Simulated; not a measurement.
# Layer-resolved density of states of 1T-SbSBr monolayer

The density of states of 1T-SbSBr monolayer, projected onto the atoms of each layer (PBE-D3(BJ), 42 × 42 k-points in the plane). Symbols along the top name the layers, the dashed line is the valence edge. The brightest or darkest 1 % of values share one colour.

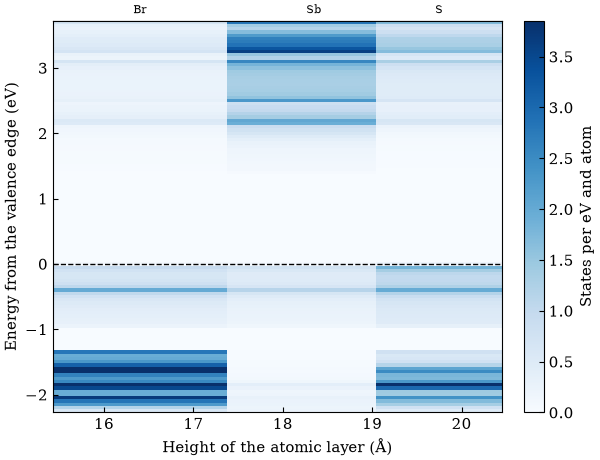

On this mesh of k-points the gap is 1.42 eV, and no layer has states in it. In the top 1 eV of the valence band the S layer at 19.7 Å has the most states per atom (0.84 per eV), in the lowest 1 eV of the conduction band the Sb layer at 18.3 Å (0.63). Spin–orbit coupling is left out. Whether such a sheet can be made isn't tested here.

Unless a measurement is named, the values are calculated.

Cost of the run (SCF, bands and DOS, PBE-D3(BJ), SbSBr, 3 atoms, k-mesh 42×42×1, cutoff 420 eV): 70 s of wall time on 4 threads of Arm Neoverse V1, shared host.
